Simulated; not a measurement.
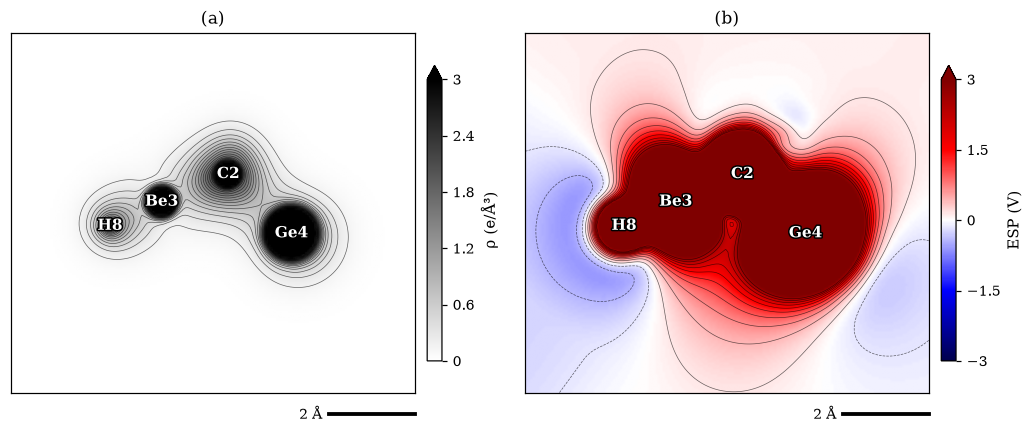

Figure 1: C2H6BeGe. (a) total electron density; (b) molecular electrostatic potential on the plane of atoms Be3, C2 and Ge4.

Geometry: BLYP-D3(BJ)/def2-SVP.

Theory: isolated molecule in a Gaussian basis; Kohn-Sham density functional theory, functional PBE0.

Input file:

```
crystal:
  periodic: [false, false, false]
  atoms:
    - symbol: C
      position_ang: [0.861634, 0.529779, -1.862264]
    - symbol: C
      position_ang: [-0.044854, 1.919589, 0.671883]
    - symbol: Be
      position_ang: [1.386374, 1.698068, 1.503684]
    - symbol: Ge
      position_ang: [0.189431, 2.368392, -1.280950]
    - symbol: H
      position_ang: [0.682883, 0.346601, -2.940842]
    - symbol: H
      position_ang: [1.967560, 0.537024, -1.716045]
    - symbol: H
      position_ang: [0.451155, -0.312764, -1.268334]
    - symbol: H
      position_ang: [2.555042, 1.514259, 2.119715]
    - symbol: H
      position_ang: [-0.667952, 2.699068, 1.162908]
    - symbol: H
      position_ang: [-0.560310, 0.930481, 0.740528]
basis:
  gaussian: {orbitals: def2-TZVPD}
output: {forces: true, orbitals: {seedname: orbitals}}
hamiltonian: {xc: pbe0}
```

Command:

```sh
dft run input.yaml --threads 2 --pin off --max-ram 4350MiB --events-out events.jsonl --progress --plain --runs-dir runs
```

**Read the bonding off the picture.**

The plane passes through C, Be, Ge and H nuclei. C–Be (1.67 Å): ρ at the midpoint is about 0.96 e/Å³. C–Ge (2.02 Å): ρ at the midpoint is about 0.76 e/Å³. Be–H (1.33 Å): the density is about 0.67 e/Å³ at the midpoint. Outside the dense part of the molecule the potential is most negative (−0.6 V) near H8.

The run behind this (10 atoms in its input) took 8.4 s of wall time on 2 threads of Arm Neoverse V1. The host was shared with other jobs. The program was a development build.
